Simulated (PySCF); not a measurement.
**C4H10BNSi (SMILES CNB(C)C#C[SiH3]): density, localisation and related maps**

The calculation's input:

```
{"job": {"kind": "nmr", "xc": "PBE0", "basis": "pcSseg-1"}, "charge": 0, "multiplicity": 1}
C     -1.731037     1.710169     0.398618
N     -1.877691     0.289858     0.186138
B     -0.876793    -0.667057     0.119035
C     -1.257493    -2.189656    -0.150702
C      0.576875    -0.251787     0.289248
C      1.741948     0.057359     0.423958
Si     3.511610     0.532768     0.620761
H     -2.288730     2.032189     1.283139
H     -0.677311     1.939753     0.543947
H     -2.100117     2.274365    -0.463435
H     -2.842349     0.013913     0.068088
H     -0.429898    -2.868391     0.037776
H     -1.554332    -2.327737    -1.189799
H     -2.097075    -2.511706     0.463029
H      3.575665     1.891759     1.172763
H      4.156786     0.499154    -0.696080
H      4.162944    -0.412922     1.533070
```

Command:

```sh
OMP_NUM_THREADS=1 python probes_run.py task.json out
```

Geometry: GFN2-xTB.

Level of theory: PySCF 2.14.0, PBE0/pcSseg-1, SCF density, gas phase, non-relativistic.

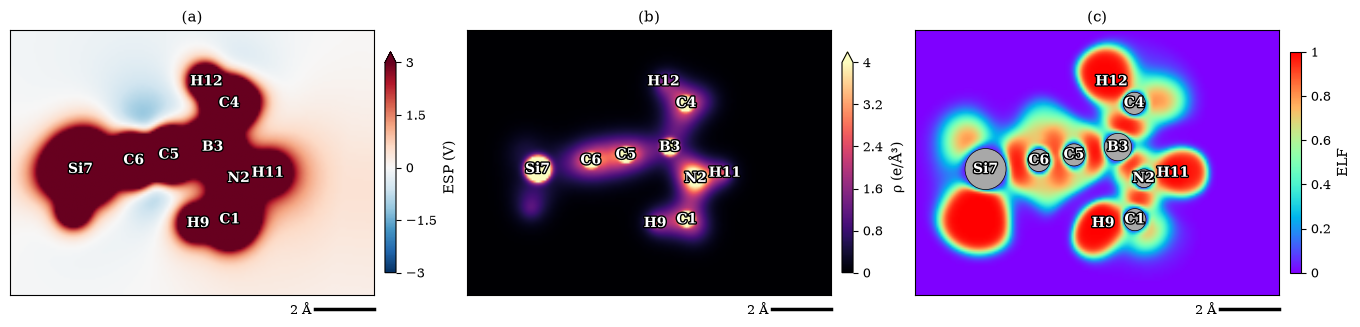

Figure 1. (a) molecular electrostatic potential; (b) total electron density; (c) electron localisation function on the plane of atoms C1, N2 and H11. Grey discs cover the atomic cores in the ELF map.

Interpret the plot.

Answer.
- The section cuts through C, N, B, Si and H sites.
- C–C (1.21 Å): the density is about 2.7 e/Å³ at the midpoint; the ELF peaks at about 0.85 between the atoms: a short, multiple covalent bond.
- B–N (1.39 Å): the density is about 2 e/Å³ at the midpoint; the ELF peaks at about 0.90 between the atoms: a short, strongly polar bond.
- C–N (1.44 Å): ρ is about 1.9 e/Å³ halfway; the ELF peaks at about 0.95 between the atoms; localised, covalent bonding.
- C–B (1.52 Å): ρ is about 1.5 e/Å³ halfway; the ELF peaks at about 1 between the atoms: a covalent bond.
- C–Si (1.84 Å): ρ is about 0.93 e/Å³ halfway; the ELF peaks at about 0.95 between the atoms: a shared electron pair.
- In this plane, outside the dense part of the molecule, the potential is most negative (−1.1 V) near C6.

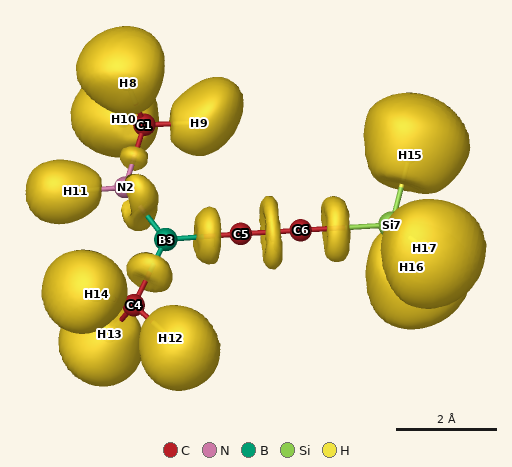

Figure 2. Isosurface of the electron localisation function at 0.85 (yellow), seen at a tilt. Only the valence region is drawn (cores and ρ < 0.01 e/Å³ removed).

Describe the localisation domains.

Answer. The ELF exceeds this value in two regions between bonded B–C atoms (shared pairs), one region between bonded B–N atoms (shared pairs), one region between bonded C–C atoms (shared pairs), one region between bonded C–N atoms (shared pairs), one region between bonded C–Si atoms (shared pairs) and ten regions around hydrogen nuclei.

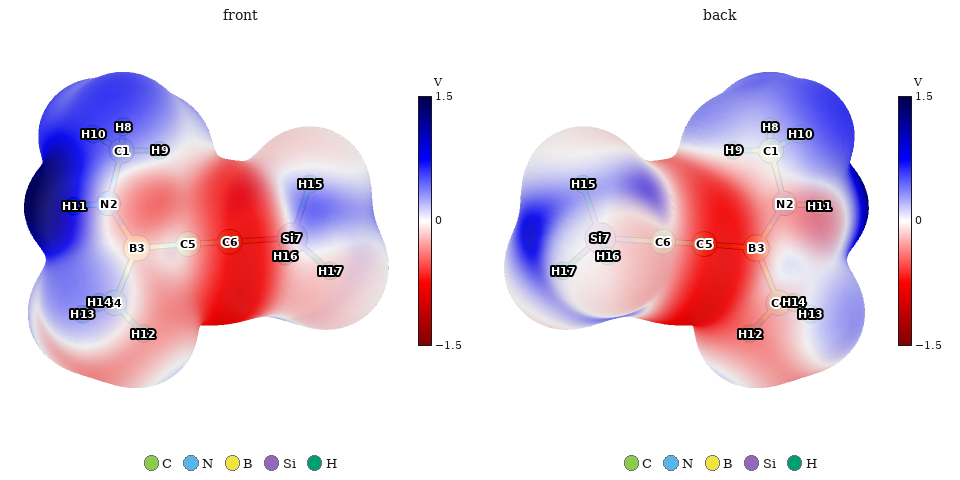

Figure 3. The molecular electrostatic potential painted on the density surface at 0.001 e/bohr³, seen from the front and from behind; the colour scale runs from red (negative) to blue (positive).

Describe the electrostatic potential map.

Answer. The most negative region (about −0.9 V) lies over C5 and C6, the most positive (about +1.4 V) over H11.

How polar is the molecule by this calculation?

Answer. Its dipole moment is 1.98 D.

Timing: the PBE0/pcSseg-1 NMR shielding run behind this (17 atoms in its input) took 1.9 min on one thread of Intel Xeon at 2.5 GHz, with a peak memory of 0.79 GiB. The host was shared with other jobs.
